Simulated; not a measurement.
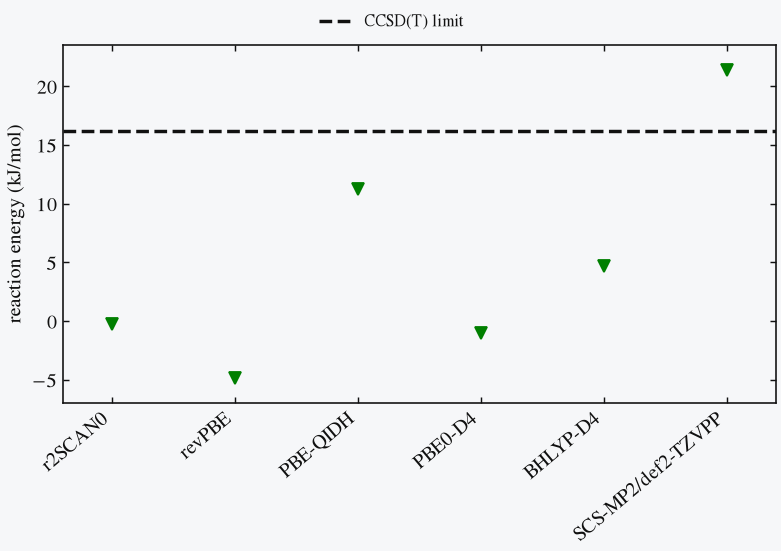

Electronic reaction energy of CH₄AlFO (C[O][AlH][F]) + TiBrCl₃ ([Cl][Ti]([Cl])([Cl])[Br]) → CH₄AlBrO (C[O][AlH][Br]) + TiCl₃F ([F][Ti]([Cl])([Cl])[Cl]) (SMILES in brackets) at several levels (functionals in def2-TZVPP unless a basis is named), isolated molecules at PBE0-D4 triple-zeta geometries, minima by their frequencies, no zero-point or thermal terms. The line is frozen-core CCSD(T) at the basis limit (MP2 extrapolated from triple and quadruple zeta, plus CCSD(T) less MP2 in a smaller set). PBE-QIDH holds a correlation term that converges slowly with the basis, so part of the distance to the limit is basis error. No dispersion term is added to r2SCAN0, revPBE and PBE-QIDH. The distance of SCS-MP2/def2-TZVPP to the limit includes basis error. The limit lies 6.0 kJ/mol from CCSD(T)/def2-TZVPP, so the line itself is uncertain by a part of that.

Question: Which level comes closest to the line (CCSD(T) limit), and which misses most?

Answer: Closest PBE-QIDH (11.3 kJ/mol), against 16.2 kJ/mol; farthest revPBE (−4.9 kJ/mol).

Question: What do zero-point energy and temperature add?

Answer: Zero-point change 0.4 kJ/mol; at 298.15 K and 1 bar the CCSD(T) limit plus thermal terms gives an enthalpy of reaction of 16.0 and a free energy of 16.7 kJ/mol (harmonic PBE0-D4 modes, ideal gas).

Note: no scalar relativity up to krypton; outer-core shells are correlated without core-valence functions, which makes the correlated values less sure; one conformer of each flexible molecule.
